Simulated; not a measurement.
# Structure: 1T-TiSe₂ monolayer

1T-TiSe₂ monolayer; a = 3.481 Å in the plane. The picture shows the structure after relaxing cell and atoms with PBE with D3(BJ) dispersion.

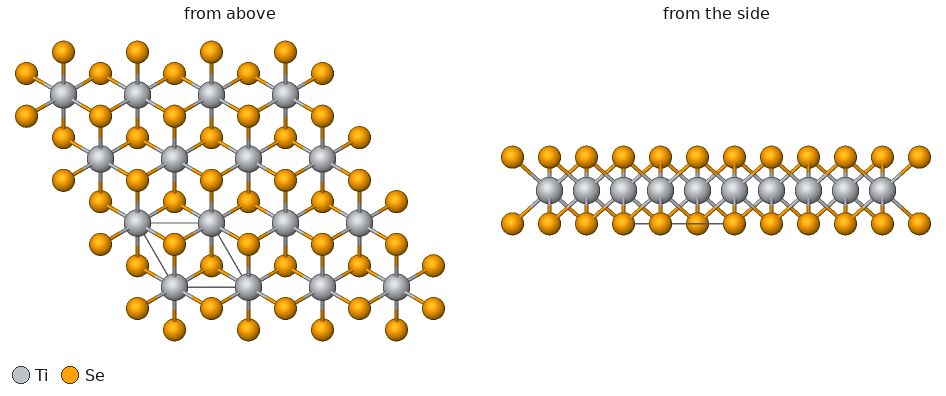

From bottom to top the planes hold Se, Ti, Se, and the layer measures 3.13 Å from the lowest to the highest nuclei. Each Ti has six Se neighbours, 2.55 Å away, at the corners of an octahedron. Seen from above, the upper and lower neighbours of Ti show at different places, turned by about 60°, which tells the octahedron from a prism.

The run (cell relaxation, PBE-D3(BJ), TiSe2, 3 atoms, k-mesh 12×12×1, cutoff 420 eV) took 16 s on 4 threads of Arm Neoverse V2, shared host.
